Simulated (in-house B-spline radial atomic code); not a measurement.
The closed-shell system Bh⁹⁷⁺, [He] 2s2 2p6. All runs are linear response, non-relativistic, without spin-orbit coupling, computed with an in-house B-spline radial code. Wanted, and plotted below: the lowest ¹P (full response) and ³P (Tamm-Dancoff) excitations, 2p→3s, by HSE06, LDA (VWN5), PBE, RPBE, TDHF and exchange-only LDA, with each method's ionisation threshold.

The ¹P energy runs from 19.12 keV (RPBE) to 19.21 keV (TDHF), the ³P energy from 19.10 keV (RPBE) to 19.20 keV (TDHF). The gap between the two (full singlet less Tamm-Dancoff triplet) is smallest for LDA (VWN5) (15.7 eV) and largest for TDHF (16.7 eV). The thresholds spread from 34.05 keV to 34.30 keV. Relativity, absent here, matters at this nuclear charge. Spin-orbit splitting, absent here, is large and would split and mix these terms.

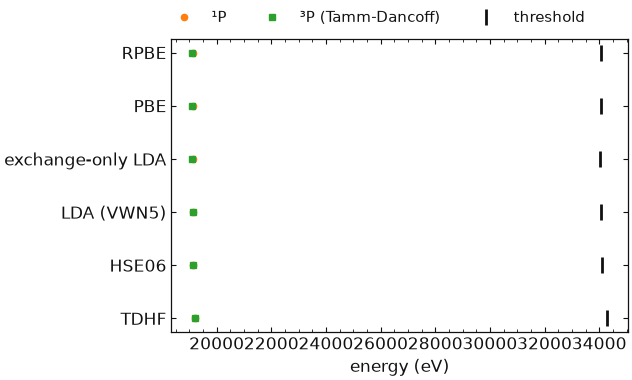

Timing: 6 timed runs behind this took 0.2 to 0.4 s of wall time each (median 0.2 s), on one thread of Arm Neoverse N1. The hosts were shared, so the times are rough.
